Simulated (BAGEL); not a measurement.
**CH6BNO (SMILES NCBO): B3LYP/cc-pVDZ (density fitting with qzvpp-jkfit)**

What is the energy change on altering one bond length of CH6BNO at B3LYP/cc-pVDZ (density fitting with qzvpp-jkfit)? 

The results are computed with BAGEL 1.2.2.

1 further run of the same task is left out (set aside as unsound or not needed).

## Step 1: The molecule

The species is CH6BNO (10 atoms), meant as a singlet with charge 0. As SMILES, `NCBO`. Geometry: relaxed at PBE0-D4/def2-TZVP. This is a higher conformer, about 21 kJ/mol above the lowest found by a separate search.

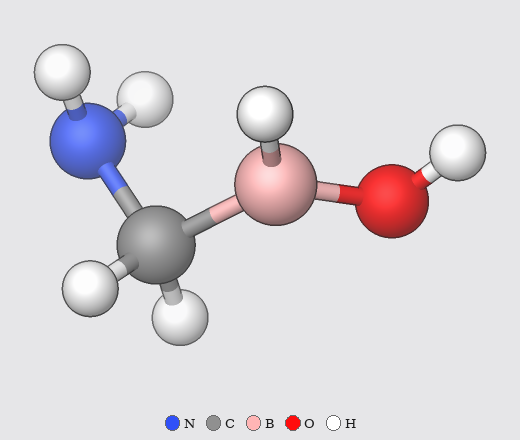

The structure, seen from a chosen angle (nitrogen blue, carbon grey, boron pink, oxygen red, hydrogen white).

## Step 2: The energy at B3LYP/cc-pVDZ (density fitting with qzvpp-jkfit)

File job.json:

```json
{ "bagel" : [

{
  "title" : "molecule",
  "basis" : "cc-pvdz.json",
  "df_basis" : "qzvpp-jkfit",
  "angstrom" : true,
  "geometry" : [
    { "atom" : "N", "xyz" : [      -1.414000,      -0.250000,      -0.623800 ] },
    { "atom" : "C", "xyz" : [      -0.269700,      -0.840100,       0.108200 ] },
    { "atom" : "B", "xyz" : [       0.693000,       0.337600,       0.484300 ] },
    { "atom" : "O", "xyz" : [       1.835400,       0.517600,      -0.226100 ] },
    { "atom" : "H", "xyz" : [      -1.090500,       0.234300,      -1.453200 ] },
    { "atom" : "H", "xyz" : [      -1.888600,       0.437000,      -0.048900 ] },
    { "atom" : "H", "xyz" : [       0.199100,      -1.587200,      -0.538100 ] },
    { "atom" : "H", "xyz" : [      -0.666000,      -1.375000,       0.975500 ] },
    { "atom" : "H", "xyz" : [       0.378300,       1.154100,       1.316700 ] },
    { "atom" : "H", "xyz" : [       2.306200,       1.320700,       0.008300 ] }
  ]
},

{ "title" : "ks", "xc_func" : "b3lyp" },

{ "title" : "print", "file" : "orbitals.molden", "orbitals" : true }

]}
```

The basis set cc-pVDZ is read from a file made from the Basis Set Exchange's data (not shown).

Run with:

```bash
$ BAGEL_NUM_THREADS=1 BAGEL job.json > job.out
```

Standard output:

```text
* using 1 threads per process

  ===============================================================
  ===============================================================

  *** Geometry ***

  { "atom" : "N", "xyz" : [     -2.672073,     -0.472432,     -1.178811 ] },
  { "atom" : "C", "xyz" : [     -0.509659,     -1.587559,      0.204468 ] },
  { "atom" : "B", "xyz" : [      1.309580,      0.637972,      0.915194 ] },
  { "atom" : "O", "xyz" : [      3.468403,      0.978122,     -0.427267 ] },
  { "atom" : "H", "xyz" : [     -2.060746,      0.442763,     -2.746150 ] },
  { "atom" : "H", "xyz" : [     -3.568937,      0.825810,     -0.092408 ] },
  { "atom" : "H", "xyz" : [      0.376244,     -2.999373,     -1.016862 ] },
  { "atom" : "H", "xyz" : [     -1.258558,     -2.598373,      1.843428 ] },
  { "atom" : "H", "xyz" : [      0.714883,      2.180933,      2.488202 ] },
  { "atom" : "H", "xyz" : [      4.358086,      2.495761,      0.015685 ] },

  Number of auxiliary basis functions:      412

  Since a DF basis is specified, we compute 2- and 3-index integrals:
    o Being stored without compression. Storage requirement is 0.024 GB

  Number of basis functions:       86
  Number of electrons      :       32

    * METHOD: MOLECULE                             0.17

  *** Kohn-Sham DFT ***

    * Removing 18986 points whose weight is below 1.00e-10
    * Grid points: 130074

  === Nuclear Repulsion ===
   113.7116523816

       - DIIS with orbital gradients will be used.

  === KS iteration (b3lyp / cc-pvdz.json) ===
      0       -171.79518506          0.09691945           0.38
      1       -166.28359331          0.16601098           0.36
      2       -178.22447902          0.11825951           0.37
      3       -192.45949403          0.08170380           0.33
      4       -195.72029834          0.04176676           0.36
      5       -196.39101827          0.02080755           0.36
      6       -196.50255434          0.01282452           0.41
      7       -196.57137328          0.00613593           0.36
      8       -196.58446024          0.00324097           0.37
      9       -196.58913259          0.00061025           0.37
     10       -196.58930945          0.00015261           0.36
     11       -196.58931934          0.00007702           0.37
     12       -196.58932243          0.00000617           0.39
     13       -196.58932244          0.00000410           0.39
     14       -196.58932245          0.00000159           0.39
     15       -196.58932245          0.00000054           0.37
     16       -196.58932245          0.00000028           0.37
     17       -196.58932245          0.00000007           0.37
     18       -196.58932245          0.00000002           0.37
     19       -196.58932245          0.00000001           0.37
    * SCF iteration converged.

    * Permanent dipole moment:
           (   -0.352062,    -0.721971,    -0.145559) a.u.

    * METHOD: KS                                   8.24

    * METHOD: PRINT                                0.01

  ===============================================================
```

Wall time 8.7 s (1 thread of Intel Xeon 6975P-C (Granite Rapids), shared host); peak memory 0.49 GiB.

## Step 3: The distorted shape at the same level

File dft.json:

```json
{ "bagel": [

{
  "title": "molecule",
  "basis": "cc-pvdz.json",
  "df_basis": "qzvpp-jkfit",
  "angstrom": true,
  "geometry": [
    { "atom": "N", "xyz": [   -1.462531,   -0.322655,   -0.499374 ] },
    { "atom": "C", "xyz": [   -0.318231,   -0.912755,    0.232626 ] },
    { "atom": "B", "xyz": [    0.644469,    0.264945,    0.608726 ] },
    { "atom": "O", "xyz": [    1.786869,    0.444945,   -0.101674 ] },
    { "atom": "H", "xyz": [   -1.090500,    0.234300,   -1.453200 ] },
    { "atom": "H", "xyz": [   -1.937131,    0.364345,    0.075526 ] },
    { "atom": "H", "xyz": [    0.150569,   -1.659855,   -0.413674 ] },
    { "atom": "H", "xyz": [   -0.714531,   -1.447655,    1.099926 ] },
    { "atom": "H", "xyz": [    0.329769,    1.081445,    1.441126 ] },
    { "atom": "H", "xyz": [    2.257669,    1.248045,    0.132726 ] }
  ]
},
{
  "title": "ks",
  "xc_func": "b3lyp"
},
{
  "title": "print",
  "file": "orbitals.molden",
  "orbitals": true
}

]}
```

The basis set cc-pVDZ is read from a file made from the Basis Set Exchange's data (not shown).

Run with:

```bash
$ BAGEL_NUM_THREADS=1 BAGEL dft.json > dft.out
```

Standard output:

```text
* using 1 threads per process

  ===============================================================
  ===============================================================

  *** Geometry ***

  { "atom" : "N", "xyz" : [     -2.763783,     -0.609730,     -0.943680 ] },
  { "atom" : "C", "xyz" : [     -0.601369,     -1.724857,      0.439599 ] },
  { "atom" : "B", "xyz" : [      1.217870,      0.500673,      1.150325 ] },
  { "atom" : "O", "xyz" : [      3.376693,      0.840824,     -0.192136 ] },
  { "atom" : "H", "xyz" : [     -2.060746,      0.442763,     -2.746150 ] },
  { "atom" : "H", "xyz" : [     -3.660647,      0.688512,      0.142723 ] },
  { "atom" : "H", "xyz" : [      0.284534,     -3.136671,     -0.781731 ] },
  { "atom" : "H", "xyz" : [     -1.350268,     -2.735671,      2.078559 ] },
  { "atom" : "H", "xyz" : [      0.623173,      2.043635,      2.723333 ] },
  { "atom" : "H", "xyz" : [      4.266376,      2.358463,      0.250816 ] },

  Number of auxiliary basis functions:      412

  Since a DF basis is specified, we compute 2- and 3-index integrals:
    o Being stored without compression. Storage requirement is 0.024 GB

  Number of basis functions:       86
  Number of electrons      :       32

    * METHOD: MOLECULE                             0.19

  *** Kohn-Sham DFT ***

    * Removing 18815 points whose weight is below 1.00e-10
    * Grid points: 130245

  === Nuclear Repulsion ===
   113.0906418880

       - DIIS with orbital gradients will be used.

  === KS iteration (b3lyp / cc-pvdz.json) ===
      0       -171.85791630          0.09618770           0.45
      1       -166.45850632          0.16323851           0.43
      2       -177.99641053          0.11670546           0.43
      3       -192.11287374          0.08545285           0.35
      4       -195.74077329          0.04066812           0.40
      5       -196.25949421          0.02606317           0.38
      6       -196.47916179          0.01377545           0.35
      7       -196.54677754          0.00798791           0.34
      8       -196.57277836          0.00318567           0.37
      9       -196.57712338          0.00074089           0.43
     10       -196.57738364          0.00024325           0.45
     11       -196.57741571          0.00007150           0.40
     12       -196.57741826          0.00001150           0.40
     13       -196.57741823          0.00001385           0.39
     14       -196.57741833          0.00000170           0.36
     15       -196.57741834          0.00000051           0.44
     16       -196.57741834          0.00000027           0.44
     17       -196.57741834          0.00000008           0.45
     18       -196.57741834          0.00000003           0.41
     19       -196.57741834          0.00000001           0.41
    * SCF iteration converged.

    * Permanent dipole moment:
           (   -0.352925,    -0.710762,    -0.158142) a.u.

    * METHOD: KS                                   9.01

    * METHOD: PRINT                                0.01

  ===============================================================
```

It took 9.6 s on 1 thread of Intel Xeon 6975P-C (Granite Rapids), shared host; peak memory 0.49 GiB.

## Step 4: Outcome

At B3LYP/cc-pVDZ (density fitting with qzvpp-jkfit):

| quantity | value |
| --- | --- |
| first shape: total energy | -196.58932 Eh |
| first shape: dipole moment | 2.07 D |
| first shape: HOMO energy | -6.01 eV |
| first shape: LUMO energy | 0.05 eV |
| first shape: HOMO–LUMO gap | 6.07 eV |
| distorted shape: total energy | -196.57742 Eh |
| distorted shape: dipole moment | 2.06 D |
| distorted shape: HOMO energy | -6.00 eV |
| distorted shape: LUMO energy | 0.03 eV |
| distorted shape: HOMO–LUMO gap | 6.04 eV |
| energy change with the N1–H5 bond stretched from 1.013 to 1.165 Å | 0.324 eV |

What this shows: With the N1–H5 bond stretched from 1.013 to 1.165 Å the energy rises by 0.32 eV (7.5 kcal/mol). The first shape isn't relaxed at this level, so the change isn't measured from a minimum.
